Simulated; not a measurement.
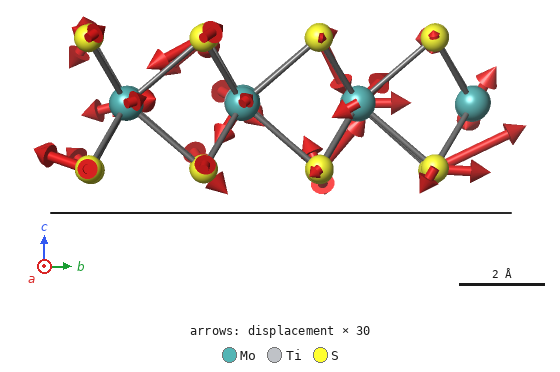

This is a relaxation of a slab of composition Mo15TiS32. The starting structure is drawn; red arrows show the displacements, 30 times their true length.

A ball-and-stick model of the cell of the calculation, outlined in the plane, without the vacuum, seen along the a axis.

The calculation used DFT, PBEsol, PAW, plane waves.

Input
```yaml
crystal:
  lattice:
    - [12.562192, 0.000000, 0.000000]
    - [-6.281096, 10.879177, 0.000000]
    - [0.000000, 0.000000, 18.000000]
  atoms:
    - { symbol: Mo, position: [0.083294, 0.168396, 0.500281] }
    - { symbol: Mo, position: [0.085077, 0.417737, 0.498931] }
    - { symbol: Mo, position: [0.083305, 0.666956, 0.499128] }
    - { symbol: Mo, position: [0.080782, 0.918239, 0.500942] }
    - { symbol: Mo, position: [0.333595, 0.166020, 0.500358] }
    - { symbol: Mo, position: [0.332272, 0.665316, 0.499722] }
    - { symbol: Mo, position: [0.330913, 0.914730, 0.498061] }
    - { symbol: Mo, position: [0.579595, 0.163838, 0.499546] }
    - { symbol: Mo, position: [0.584094, 0.417539, 0.501696] }
    - { symbol: Mo, position: [0.586290, 0.666980, 0.498384] }
    - { symbol: Mo, position: [0.582907, 0.917462, 0.499963] }
    - { symbol: Mo, position: [0.832055, 0.164515, 0.499455] }
    - { symbol: Mo, position: [0.833441, 0.415939, 0.499347] }
    - { symbol: Mo, position: [0.832885, 0.667966, 0.500409] }
    - { symbol: Mo, position: [0.833129, 0.916111, 0.499794] }
    - { symbol: Ti, position: [0.330956, 0.414886, 0.500798], spin: 2 }
    - { symbol: S, position: [0.168648, 0.085534, 0.587507] }
    - { symbol: S, position: [0.166882, 0.335391, 0.586324] }
    - { symbol: S, position: [0.166794, 0.582584, 0.585633] }
    - { symbol: S, position: [0.165588, 0.834570, 0.586024] }
    - { symbol: S, position: [0.415575, 0.082690, 0.585012] }
    - { symbol: S, position: [0.414423, 0.331397, 0.585212] }
    - { symbol: S, position: [0.418906, 0.583597, 0.587259] }
    - { symbol: S, position: [0.415566, 0.834954, 0.586740] }
    - { symbol: S, position: [0.666118, 0.084543, 0.586250] }
    - { symbol: S, position: [0.668153, 0.337061, 0.587396] }
    - { symbol: S, position: [0.665630, 0.581439, 0.585806] }
    - { symbol: S, position: [0.668248, 0.834756, 0.586614] }
    - { symbol: S, position: [0.915369, 0.081001, 0.585462] }
    - { symbol: S, position: [0.916137, 0.331315, 0.585404] }
    - { symbol: S, position: [0.916325, 0.582890, 0.586005] }
    - { symbol: S, position: [0.916414, 0.833241, 0.585595] }
    - { symbol: S, position: [0.169405, 0.085798, 0.412395] }
    - { symbol: S, position: [0.167639, 0.333067, 0.413759] }
    - { symbol: S, position: [0.169259, 0.582384, 0.414513] }
    - { symbol: S, position: [0.165535, 0.833075, 0.413640] }
    - { symbol: S, position: [0.415449, 0.086389, 0.412594] }
    - { symbol: S, position: [0.414963, 0.332123, 0.414638] }
    - { symbol: S, position: [0.413664, 0.582316, 0.412477] }
    - { symbol: S, position: [0.414217, 0.827871, 0.411548] }
    - { symbol: S, position: [0.670783, 0.087349, 0.411924] }
    - { symbol: S, position: [0.666044, 0.330928, 0.414658] }
    - { symbol: S, position: [0.666678, 0.583993, 0.411857] }
    - { symbol: S, position: [0.665532, 0.830492, 0.413669] }
    - { symbol: S, position: [0.916590, 0.082472, 0.413505] }
    - { symbol: S, position: [0.916412, 0.332481, 0.412998] }
    - { symbol: S, position: [0.916660, 0.584198, 0.413901] }
    - { symbol: S, position: [0.917391, 0.834246, 0.414670] }
kpoints:
  mp_grid: { grid: [1, 1, 1] }
hamiltonian:
  xc: pbesol
magnetization:
  spin_polarized: true
scf:
  occupations: { method: fermi_dirac, width: 0.01 }
relax:
  f_tol: 0.03
  max_steps: 80
  escape_saddle: false
  adjacent_minimum: "off"
output:
  forces: true
  eigenvalues: true
  populations: true
```

Command:
```bash
dft run in.yaml --threads 8 --pin off --max-ram 118750MiB --runs-dir r --events-out ev --progress --plain --backend cuda --devices 0, --max-vram 170GiB
```

> Describe the change and its energy.

The largest move relative to the layer's centre is that of S40, 0.083 Å at 65° to the normal (+c side). By element the largest moves are S 0.083 Å, Mo 0.053 Å, Ti 0.031 Å. The cell stays as it was. Near-neighbour distances that change, for instance: Mo8–S26 2.460 → 2.387 Å, Mo1–Ti16 3.104 → 3.167 Å, Mo2–Ti16 3.107 → 3.167 Å, Mo10–S39 2.433 → 2.374 Å. Among the angles between lasting bonds that change: S18–Ti16–S34 82.2° → 79.4°, S34–Ti16–S39 81.1° → 83.6°, S21–Mo8–S41 137.8° → 135.4°. After 3 geometry steps the energy has fallen by 0.441 eV per cell of the calculation. Largest force component: 1.1 eV/Å at the start, 0.0082 eV/Å at the end. The program noted that the starting moments weren't kept.

Cost: the PBEsol relaxation behind this (48 atoms in its input) took 5.5 s (wall time) on one NVIDIA GB200 GPU, with 8 threads of Arm Neoverse V2. The host was shared with other jobs. The program was a development build.
